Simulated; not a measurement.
# MoS2/WS2: short-period superlattices, part 5 of 5

How do the layer thicknesses change the gap of MoS2/WS2? The crystals are MoS2 2H layers and WS2 2H layers, on a common net of side 3.17 Å (+0.0 % and +0.0 % against typed lattice constants near PBE's). Layer spacings come from each crystal relaxed along the normal on that net, and the joins take the mean spacing. The stacks are then relaxed. The first steps treat the bulk crystals alone.

PBE+D3(BJ) DFT, plane waves, PAW files (the session's first sound run).

So far, gap on path (eV): step 3 (the bulk crystal and its band edges, crystal MoS2 2H layers) 0.757; step 5 (the bulk crystal and its band edges, crystal WS2 2H layers) 0.878; step 7 (band edges of the superlattice, atomic layers of each crystal 6×6) 0.767; step 10 (band edges of the superlattice, atomic layers of each crystal 12×12) 0.707; step 13 (band edges of the superlattice, atomic layers of each crystal 18×18) 0.673.

### 15. Relaxing the interfaces, stack MoS2 24 / WS2 24, atomic layers of each crystal 24×24

This step: PBE+D3(BJ) DFT, plane waves, PAW files.

System of this step: MoS2 (24) / WS2 (24). The cell holds 48 atoms: 32 S, 8 Mo and 8 W. Cell: a = 3.170 Å, b = 3.170 Å, c = 96.758 Å, α = 90.0°, β = 90.0°, γ = 120.0°. Regions: 0: MoS2, 24 atoms (16 S and 8 Mo); 1: WS2, 24 atoms (16 S and 8 W). The structure's axis is c.

The stack is relaxed at a fixed cell, since the spacings at the joins were only estimated. The total length stays as laid.

input.yaml reads:

```yaml
crystal:
  lattice:
    - [3.17, 0.0, 0.0]
    - [-1.585, 2.74530053, 0.0]
    - [0.0, 0.0, 96.7584760252]
  atoms:
    - { symbol: S, position: [0.3333333333, 0.6666666667, 0.0] }
    - { symbol: Mo, position: [0.0, 0.0, 0.0161107811] }
    - { symbol: S, position: [0.3333333333, 0.6666666667, 0.0322215621] }
    - { symbol: S, position: [0.0, 0.0, 0.0623471797] }
    - { symbol: Mo, position: [0.3333333333, 0.6666666667, 0.0784579608] }
    - { symbol: S, position: [0.0, 0.0, 0.0945687419] }
    - { symbol: S, position: [0.3333333333, 0.6666666667, 0.1246943595] }
    - { symbol: Mo, position: [0.0, 0.0, 0.1408051406] }
    - { symbol: S, position: [0.3333333333, 0.6666666667, 0.1569159216] }
    - { symbol: S, position: [0.0, 0.0, 0.1870415392] }
    - { symbol: Mo, position: [0.3333333333, 0.6666666667, 0.2031523203] }
    - { symbol: S, position: [0.0, 0.0, 0.2192631014] }
    - { symbol: S, position: [0.3333333333, 0.6666666667, 0.249388719] }
    - { symbol: Mo, position: [0.0, 0.0, 0.2654995] }
    - { symbol: S, position: [0.3333333333, 0.6666666667, 0.2816102811] }
    - { symbol: S, position: [0.0, 0.0, 0.3117358987] }
    - { symbol: Mo, position: [0.3333333333, 0.6666666667, 0.3278466798] }
    - { symbol: S, position: [0.0, 0.0, 0.3439574609] }
    - { symbol: S, position: [0.3333333333, 0.6666666667, 0.3740830785] }
    - { symbol: Mo, position: [0.0, 0.0, 0.3901938595] }
    - { symbol: S, position: [0.3333333333, 0.6666666667, 0.4063046406] }
    - { symbol: S, position: [0.0, 0.0, 0.4364302582] }
    - { symbol: Mo, position: [0.3333333333, 0.6666666667, 0.4525410393] }
    - { symbol: S, position: [0.0, 0.0, 0.4686518203] }
    - { symbol: S, position: [0.3333333333, 0.6666666667, 0.498825302] }
    - { symbol: W, position: [0.0, 0.0, 0.5150410393] }
    - { symbol: S, position: [0.3333333333, 0.6666666667, 0.5312567766] }
    - { symbol: S, position: [0.0, 0.0, 0.5614781223] }
    - { symbol: W, position: [0.3333333333, 0.6666666667, 0.5776938595] }
    - { symbol: S, position: [0.0, 0.0, 0.5939095968] }
    - { symbol: S, position: [0.3333333333, 0.6666666667, 0.6241309425] }
    - { symbol: W, position: [0.0, 0.0, 0.6403466798] }
    - { symbol: S, position: [0.3333333333, 0.6666666667, 0.6565624171] }
    - { symbol: S, position: [0.0, 0.0, 0.6867837628] }
    - { symbol: W, position: [0.3333333333, 0.6666666667, 0.7029995] }
    - { symbol: S, position: [0.0, 0.0, 0.7192152373] }
    - { symbol: S, position: [0.3333333333, 0.6666666667, 0.749436583] }
    - { symbol: W, position: [0.0, 0.0, 0.7656523203] }
    - { symbol: S, position: [0.3333333333, 0.6666666667, 0.7818680576] }
    - { symbol: S, position: [0.0, 0.0, 0.8120894033] }
    - { symbol: W, position: [0.3333333333, 0.6666666667, 0.8283051406] }
    - { symbol: S, position: [0.0, 0.0, 0.8445208778] }
    - { symbol: S, position: [0.3333333333, 0.6666666667, 0.8747422235] }
    - { symbol: W, position: [0.0, 0.0, 0.8909579608] }
    - { symbol: S, position: [0.3333333333, 0.6666666667, 0.9071736981] }
    - { symbol: S, position: [0.0, 0.0, 0.9373950438] }
    - { symbol: W, position: [0.3333333333, 0.6666666667, 0.9536107811] }
    - { symbol: S, position: [0.0, 0.0, 0.9698265183] }
kpoints:
  mp_grid: { grid: [12, 12, 2] }
scf:
  occupations: { method: fixed }
  max_iter: 120
hamiltonian:
  xc: pbe
  dispersion: d3bj
output:
  eigenvalues: false
  forces: true
relax:
  f_tol: 0.02
  max_steps: 40
```

On the command line:

```bash
dft run input.yaml --threads 8 --pin off --max-ram 20480MiB --backend cpu --events-out ev --progress --plain --runs-dir out
```

Numbers of over 12 decimals in the logs are rounded to 6 here.

Output:

```text
[...]
Crystal: 48 atoms, lattice volume = 842.051 Å³
Basis set: ecut = 420 eV, 16403 PW (Γ), exchange–correlation on 48×48×1296 points (8 copies of the dense FFT grid, shifted against one another)
Bands: 256, of which v1, the nominal top of the filled ones, is band 208 counted from 1 (207 counted from 0)
Symmetry: 12 space group operations
[...]
k-points: 38 of 288
[...]
- { symbol: S, position: [0.333333, 0.666667, 0.874742] }
    - { symbol: W, position: [9.251858539620032e-18, -5.0885221963063393e-17, 0.890958] }
    - { symbol: S, position: [0.333333, 0.666667, 0.907174] }
    - { symbol: S, position: [9.251858539620032e-18, -5.0885221963063393e-17, 0.937395] }
    - { symbol: W, position: [0.333333, 0.666667, 0.953611] }
    - { symbol: S, position: [9.251858539620032e-18, -5.0885221963063393e-17, 0.969827] }
[...]
[key lines of the parts left out:]
SCF converged after 5 iterations
Free energy (F): -151653.621210 eV
Fermi energy:    11.707268 eV
```

Wall time 2.6 min (8 threads of Arm Neoverse V1, shared host); peak memory 11 GiB; 21 min of CPU time.

No atom moved by 0.005 Å in the relaxation.

The largest force component on a free atom ends at 0.0043 eV/Å.

### 16. Band edges of the superlattice, atomic layers of each crystal 24×24

This step: PBE DFT, plane waves, PAW files.

Another period, with its own band edges.

Changes to input.yaml since step 15:

```diff
@@ -56,2 +56,3 @@
   mp_grid: { grid: [12, 12, 2] }
+  band_path: { path: [VBM, CBM], npoints: 24 }
 scf:
@@ -61,8 +62,6 @@
   xc: pbe
-  dispersion: d3bj
 output:
-  eigenvalues: false
-  forces: true
-relax:
-  f_tol: 0.02
-  max_steps: 40
+  eigenvalues: true
+  write_potential: true
+  write_density: true
+  volumetric_format: npy
```

Output:

```text
[...]
Crystal: 48 atoms, lattice volume = 842.051 Å³
Basis set: ecut = 420 eV, 16403 PW (Γ)
Bands: 256, of which v1, the nominal top of the filled ones, is band 208 counted from 1 (207 counted from 0)
Symmetry: 12 space group operations
[...]
k-points: 38 of 288
[...]
--- Band table (eV; the first three rows and the last of 38) ---
  k-point 0: bands = [... 204 lower, 11.5720, 11.6238, 11.6753, 11.7075, 13.5714, 13.5714, 13.5715, 13.5715, ... 44 higher]
  k-point 1: bands = [... 204 lower, 11.5810, 11.6233, 11.6753, 11.7075, 13.5714, 13.5714, 13.5715, 13.5715, ... 44 higher]
  k-point 2: bands = [... 204 lower, 11.3489, 11.3965, 11.4334, 11.4552, 13.4648, 13.4677, 13.4722, 13.4781, ... 44 higher]
  k-point 37: bands = [... 204 lower, 10.9970, 11.0361, 11.0696, 11.0925, 12.5111, 12.5111, 12.5115, 12.5115, ... 44 higher]
[key lines of the parts left out:]
SCF converged after 10 iterations
Free energy (F): -151632.886034 eV
Fermi energy:    11.707527 eV
```

It took 11 min on 8 threads; peak memory 11 GiB.

The searched edges give 0.657 eV, against 0.670 eV on the mesh.

### 17. Minibands and complex bands along the stacking, atomic layers of each crystal 24×24

This step: PBE DFT, plane waves, PAW files; complex bands by layer matching along the plane's normal.

The whole cell is now the period, so open channels are minibands and Im kz is the decay through the stack.

Changes to input.yaml since step 16:

```diff
@@ -56,3 +56,2 @@
   mp_grid: { grid: [12, 12, 2] }
-  band_path: { path: [VBM, CBM], npoints: 24 }
 scf:
@@ -64,4 +63,6 @@
   eigenvalues: true
-  write_potential: true
-  write_density: true
-  volumetric_format: npy
+  transmission:
+    leads: [[0, 0]]
+    kpoints: [[0.0, 0.0], [0.5, 0.0]]
+    e_range: [-1.5, 2.17]
+    de: 0.05
```

Output:

```text
[...]
Crystal: 48 atoms, lattice volume = 842.051 Å³
Basis set: ecut = 420 eV, 16403 PW (Γ)
Bands: 256, of which v1, the nominal top of the filled ones, is band 208 counted from 1 (207 counted from 0)
Symmetry: 12 space group operations
[...]
k-points: 38 of 288
[...]
k-point 37: bands = [... 204 lower, 10.9970, 11.0361, 11.0696, 11.0925, 12.5111, 12.5111, 12.5115, 12.5115, ... 44 higher]
--- Transmission ---
  basis      : 85 plane waves across, 140 finite elements along
  points     : 2, as listed
[...]
crystal 0  : S32W8Mo8, at the sites [0, 0], period 96.7585 Å: whole cells are its period
[...]
channels       : 0.000000e0 a spin
[...]
[key lines of the parts left out:]
SCF converged after 10 iterations
Free energy (F): -151632.886034 eV
Fermi energy:    11.707527 eV
```

Wall time 2.6 min (8 threads); peak memory 11 GiB; 20 min of CPU time.

Lower lead, k parallel (0, 0); values up to 0.1863 1/Å, a degenerate pair printed once or twice; energies at which all values exceed this have no row. Im kz of the slowest decaying states against energy, zero at the highest filled level on the SCF mesh:

```tsv
energy (eV)	Im kz of the slowest decaying states (Å⁻¹)
-1.50	0.00739
-1.40	-
-1.30	2.2e-4
-1.20	-
-1.10	0.00683
-1.00	-
-0.90	-
-0.80	-
-0.70	-
-0.60	0.00285
-0.50	0.00118
-0.40	-
-0.30	-
-0.20	-
-0.10	0.0390
0.00	0.0472
2.05	0.171
2.15	0.0786
```

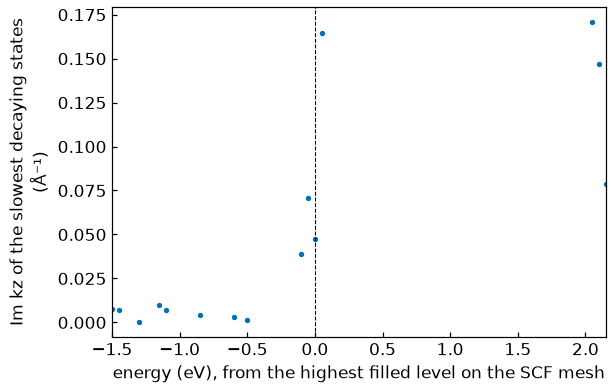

Im kz of the slowest decaying states, plotted against energy.

### 18. Relaxing the interfaces, stack MoS2 30 / WS2 30, atomic layers of each crystal 30×30

This step: PBE+D3(BJ) DFT, plane waves, PAW files.

System of this step: MoS2 (30) / WS2 (30). The cell holds 60 atoms: 40 S, 10 Mo and 10 W. Cell: a = 3.170 Å, b = 3.170 Å, c = 120.948 Å, α = 90.0°, β = 90.0°, γ = 120.0°. Regions: 0: MoS2, 30 atoms (20 S and 10 Mo); 1: WS2, 30 atoms (20 S and 10 W). The structure's axis is c.

The stack is relaxed at a fixed cell, since the spacings at the joins were only estimated. The total length stays as laid.

input.yaml reads:

```yaml
crystal:
  lattice:
    - [3.17, 0.0, 0.0]
    - [-1.585, 2.74530053, 0.0]
    - [0.0, 0.0, 120.9480950315]
  atoms:
    - { symbol: S, position: [0.3333333333, 0.6666666667, 0.0] }
    - { symbol: Mo, position: [0.0, 0.0, 0.0128886248] }
    - { symbol: S, position: [0.3333333333, 0.6666666667, 0.0257772497] }
    - { symbol: S, position: [0.0, 0.0, 0.0498777438] }
    - { symbol: Mo, position: [0.3333333333, 0.6666666667, 0.0627663686] }
    - { symbol: S, position: [0.0, 0.0, 0.0756549935] }
    - { symbol: S, position: [0.3333333333, 0.6666666667, 0.0997554876] }
    - { symbol: Mo, position: [0.0, 0.0, 0.1126441124] }
    - { symbol: S, position: [0.3333333333, 0.6666666667, 0.1255327373] }
    - { symbol: S, position: [0.0, 0.0, 0.1496332314] }
    - { symbol: Mo, position: [0.3333333333, 0.6666666667, 0.1625218562] }
    - { symbol: S, position: [0.0, 0.0, 0.1754104811] }
    - { symbol: S, position: [0.3333333333, 0.6666666667, 0.1995109752] }
    - { symbol: Mo, position: [0.0, 0.0, 0.2123996] }
    - { symbol: S, position: [0.3333333333, 0.6666666667, 0.2252882249] }
    - { symbol: S, position: [0.0, 0.0, 0.249388719] }
    - { symbol: Mo, position: [0.3333333333, 0.6666666667, 0.2622773438] }
    - { symbol: S, position: [0.0, 0.0, 0.2751659687] }
    - { symbol: S, position: [0.3333333333, 0.6666666667, 0.2992664628] }
    - { symbol: Mo, position: [0.0, 0.0, 0.3121550876] }
    - { symbol: S, position: [0.3333333333, 0.6666666667, 0.3250437125] }
    - { symbol: S, position: [0.0, 0.0, 0.3491442066] }
    - { symbol: Mo, position: [0.3333333333, 0.6666666667, 0.3620328314] }
    - { symbol: S, position: [0.0, 0.0, 0.3749214563] }
    - { symbol: S, position: [0.3333333333, 0.6666666667, 0.3990219504] }
    - { symbol: Mo, position: [0.0, 0.0, 0.4119105752] }
    - { symbol: S, position: [0.3333333333, 0.6666666667, 0.4247992001] }
    - { symbol: S, position: [0.0, 0.0, 0.4488996942] }
    - { symbol: Mo, position: [0.3333333333, 0.6666666667, 0.461788319] }
    - { symbol: S, position: [0.0, 0.0, 0.4746769439] }
    - { symbol: S, position: [0.3333333333, 0.6666666667, 0.4988157292] }
    - { symbol: W, position: [0.0, 0.0, 0.511788319] }
    - { symbol: S, position: [0.3333333333, 0.6666666667, 0.5247609088] }
    - { symbol: S, position: [0.0, 0.0, 0.5489379854] }
    - { symbol: W, position: [0.3333333333, 0.6666666667, 0.5619105752] }
    - { symbol: S, position: [0.0, 0.0, 0.574883165] }
    - { symbol: S, position: [0.3333333333, 0.6666666667, 0.5990602416] }
    - { symbol: W, position: [0.0, 0.0, 0.6120328314] }
    - { symbol: S, position: [0.3333333333, 0.6666666667, 0.6250054212] }
    - { symbol: S, position: [0.0, 0.0, 0.6491824978] }
    - { symbol: W, position: [0.3333333333, 0.6666666667, 0.6621550876] }
    - { symbol: S, position: [0.0, 0.0, 0.6751276774] }
    - { symbol: S, position: [0.3333333333, 0.6666666667, 0.699304754] }
    - { symbol: W, position: [0.0, 0.0, 0.7122773438] }
    - { symbol: S, position: [0.3333333333, 0.6666666667, 0.7252499337] }
    - { symbol: S, position: [0.0, 0.0, 0.7494270102] }
    - { symbol: W, position: [0.3333333333, 0.6666666667, 0.7623996] }
    - { symbol: S, position: [0.0, 0.0, 0.7753721899] }
    - { symbol: S, position: [0.3333333333, 0.6666666667, 0.7995492664] }
    - { symbol: W, position: [0.0, 0.0, 0.8125218562] }
    - { symbol: S, position: [0.3333333333, 0.6666666667, 0.8254944461] }
    - { symbol: S, position: [0.0, 0.0, 0.8496715226] }
    - { symbol: W, position: [0.3333333333, 0.6666666667, 0.8626441124] }
    - { symbol: S, position: [0.0, 0.0, 0.8756167023] }
    - { symbol: S, position: [0.3333333333, 0.6666666667, 0.8997937788] }
    - { symbol: W, position: [0.0, 0.0, 0.9127663686] }
    - { symbol: S, position: [0.3333333333, 0.6666666667, 0.9257389585] }
    - { symbol: S, position: [0.0, 0.0, 0.949916035] }
    - { symbol: W, position: [0.3333333333, 0.6666666667, 0.9628886248] }
    - { symbol: S, position: [0.0, 0.0, 0.9758612147] }
kpoints:
  mp_grid: { grid: [12, 12, 2] }
scf:
  occupations: { method: fixed }
  max_iter: 120
hamiltonian:
  xc: pbe
  dispersion: d3bj
output:
  eigenvalues: false
  forces: true
relax:
  f_tol: 0.02
  max_steps: 40
```

Output:

```text
[...]
Crystal: 60 atoms, lattice volume = 1052.563 Å³
Basis set: ecut = 420 eV, 20517 PW (Γ), exchange–correlation on 48×48×1620 points (8 copies of the dense FFT grid, shifted against one another)
Bands: 320, of which v1, the nominal top of the filled ones, is band 260 counted from 1 (259 counted from 0)
Symmetry: 12 space group operations
[...]
k-points: 38 of 288
[...]
- { symbol: W, position: [0.333333, 0.666667, 0.862644] }
[...]
- { symbol: S, position: [0.333333, 0.666667, 0.899794] }
    - { symbol: W, position: [9.251858539620035e-18, -5.08852219630634e-17, 0.912766] }
    - { symbol: S, position: [0.333333, 0.666667, 0.925739] }
    - { symbol: S, position: [9.251858539620035e-18, -5.08852219630634e-17, 0.949916] }
    - { symbol: W, position: [0.333333, 0.666667, 0.962889] }
    - { symbol: S, position: [9.251858539620035e-18, -5.08852219630634e-17, 0.975861] }
[...]
[key lines of the parts left out:]
SCF converged after 5 iterations
Free energy (F): -189567.026655 eV
Fermi energy:    11.710514 eV
```

The job ended after 4.7 min (8 threads; peak memory 15 GiB; 37 min of CPU time).

The largest force component on a free atom ends at 0.0043 eV/Å.

### 19. Band edges of the superlattice, atomic layers of each crystal 30×30

This step: PBE DFT, plane waves, PAW files.

Another period, with its own band edges.

Changes to input.yaml since step 18:

```diff
@@ -68,2 +68,3 @@
   mp_grid: { grid: [12, 12, 2] }
+  band_path: { path: [VBM, CBM], npoints: 24 }
 scf:
@@ -73,8 +74,6 @@
   xc: pbe
-  dispersion: d3bj
 output:
-  eigenvalues: false
-  forces: true
-relax:
-  f_tol: 0.02
-  max_steps: 40
+  eigenvalues: true
+  write_potential: true
+  write_density: true
+  volumetric_format: npy
```

Output:

```text
[...]
Crystal: 60 atoms, lattice volume = 1052.563 Å³
Basis set: ecut = 420 eV, 20517 PW (Γ)
Bands: 320, of which v1, the nominal top of the filled ones, is band 260 counted from 1 (259 counted from 0)
Symmetry: 12 space group operations
[...]
k-points: 38 of 288
[...]
--- Band table (eV; the first three rows and the last of 38) ---
  k-point 0: bands = [... 256 lower, 11.6020, 11.6510, 11.6882, 11.7108, 13.5713, 13.5713, 13.5714, 13.5714, ... 56 higher]
  k-point 1: bands = [... 256 lower, 11.6027, 11.6510, 11.6882, 11.7108, 13.5713, 13.5713, 13.5714, 13.5714, ... 56 higher]
  k-point 2: bands = [... 256 lower, 11.3810, 11.4169, 11.4424, 11.4575, 13.4645, 13.4664, 13.4695, 13.4736, ... 56 higher]
  k-point 37: bands = [... 256 lower, 11.0246, 11.0546, 11.0790, 11.0951, 12.5110, 12.5110, 12.5113, 12.5113, ... 56 higher]
[key lines of the parts left out:]
SCF converged after 10 iterations
Free energy (F): -189541.107576 eV
Fermi energy:    11.710846 eV
```

It took 23 min on 8 threads; peak memory 16 GiB; 3 h of CPU time.

The searched edges give 0.647 eV, against 0.660 eV on the mesh.

### 20. Minibands and complex bands along the stacking, atomic layers of each crystal 30×30

This step: PBE DFT, plane waves, PAW files; complex bands by layer matching along the plane's normal.

The whole cell is now the period, so open channels are minibands and Im kz is the decay through the stack.

Changes to input.yaml since step 19:

```diff
@@ -68,3 +68,2 @@
   mp_grid: { grid: [12, 12, 2] }
-  band_path: { path: [VBM, CBM], npoints: 24 }
 scf:
@@ -76,4 +75,6 @@
   eigenvalues: true
-  write_potential: true
-  write_density: true
-  volumetric_format: npy
+  transmission:
+    leads: [[0, 0]]
+    kpoints: [[0.0, 0.0], [0.5, 0.0]]
+    e_range: [-1.5, 2.16]
+    de: 0.05
```

Output:

```text
[...]
Crystal: 60 atoms, lattice volume = 1052.563 Å³
Basis set: ecut = 420 eV, 20517 PW (Γ)
Bands: 320, of which v1, the nominal top of the filled ones, is band 260 counted from 1 (259 counted from 0)
Symmetry: 12 space group operations
[...]
k-points: 38 of 288
[...]
k-point 37: bands = [... 256 lower, 11.0246, 11.0546, 11.0790, 11.0951, 12.5110, 12.5110, 12.5113, 12.5113, ... 56 higher]
--- Transmission ---
  basis      : 85 plane waves across, 176 finite elements along
  points     : 2, as listed
[...]
crystal 0  : S40W10Mo10, at the sites [0, 0], period 120.9481 Å: whole cells are its period
[...]
channels       : 0.000000e0 a spin
[...]
[key lines of the parts left out:]
SCF converged after 10 iterations
Free energy (F): -189541.107576 eV
Fermi energy:    11.710846 eV
```

Run time: 5 min. Hardware: 8 threads; peak memory 16 GiB.

### 21. A check of the settings

This step: PBE DFT, plane waves, PAW files; complex bands by layer matching along the plane's normal; changed: crystal.atoms[0].symbol = "Sx".

This run repeats an earlier one, its twin (the minibands run), with one setting changed (starting moments or atoms; files written aside). The setting was drawn as a possible misstep, on purpose.

Changes to input.yaml since step 20:

```diff
@@ -6,3 +6,3 @@
   atoms:
-    - { symbol: S, position: [0.3333333333, 0.6666666667, 0.0] }
+    - { symbol: Sx, position: [0.3333333333, 0.6666666667, 0.0] }
     - { symbol: Mo, position: [0.0, 0.0, 0.0128886248] }
```

Output:

```text
Error: YAML parse error: error: line 7 column 17: `Sx` is not an element symbol (H … Og, case-exact)
 --> <input>:7:17
  |
5 |     - [0.0, 0.0, 120.9480950315]
6 |   atoms:
7 |     - { symbol: Sx, position: [0.3333333333, 0.6666666667, 0.0] }
  |                 ^ `Sx` is not an element symbol (H … Og, case-exact)
8 |     - { symbol: Mo, position: [0.0, 0.0, 0.0128886248] }
9 |     - { symbol: S, position: [0.3333333333, 0.6666666667, 0.0257772497] }
  |
```

Elapsed: 0.02 s, on 8 threads; peak memory 0.02 GiB.

The program refused the input before any cycle.

The program's message: “Error: YAML parse error: error: line 7 column 17: `Sx` is not an element symbol (H … Og, case-exact)”

The change that led to it: crystal.atoms[0].symbol = "Sx".

### 22. Results

```yaml
gap_6_6_layers: 0.767 eV
gap_12_12_layers: 0.707 eV
gap_18_18_layers: 0.673 eV
gap_24_24_layers: 0.657 eV
gap_30_30_layers: 0.647 eV
least_decay_at_plus_0p40_ev_listed_points_6_6_layers: 0.202 Å⁻¹
least_decay_at_plus_0p35_ev_listed_points_12_12_layers: 0.207 Å⁻¹
least_decay_at_plus_0p35_ev_listed_points_18_18_layers: 0.205 Å⁻¹
```

**Reading.** The gap is smallest for 30+30 layers and largest for 6+6, a spread of 0.12 eV (0.647 to 0.767 eV). Both layers differ between these two. A semilocal functional narrows gaps.

[Logs are printed without paths, hosts, clocks, repeated set-up lines and the standing remarks that a program may print on its own settings, such as how far it seeks lower states.]

[Hosts, paths, dates, database ids (printed as entryN), source tags and the programs' standing remarks are cut or masked in the printed files.]
